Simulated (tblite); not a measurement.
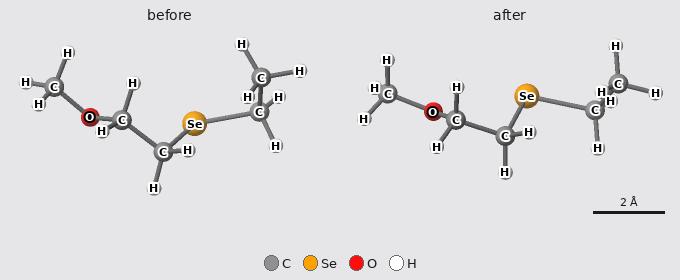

The structure of C5H12OSe before (left) and after (right) a relaxation, at one scale.

Style: ball-and-stick. Shown face on.

All numbers below come from GFN2-xTB geometry optimisation, gas phase (tblite 0.8.0). 

What changed between the two?

Answer. The energy falls by 0.465 eV in 156 geometry steps. An H atom moves most after the best rigid fit: 0.96 Å. By element the largest moves are H 0.96 Å, Se 0.88 Å, C 0.52 Å, O 0.24 Å. Some distances before and after: O–Se 3.068 → 2.753 Å, C–H 1.120 → 1.089 Å, C–Se 1.962 → 1.981 Å, C–O 1.417 → 1.402 Å. Bond angles that change, for instance: C–O–C 103.8° → 114.1°, C–Se–C 104.4° → 96.6°, C–C–O 112.6° → 105.9°. Among other motions, groups turn about C–Se by about 35°.

The GFN2-xTB geometry optimisation behind this (19 atoms in its input) took 1.1 s on one thread of Arm Neoverse V1, with a peak memory of 0.18 GiB. The host was shared with other jobs, which can slow a run.
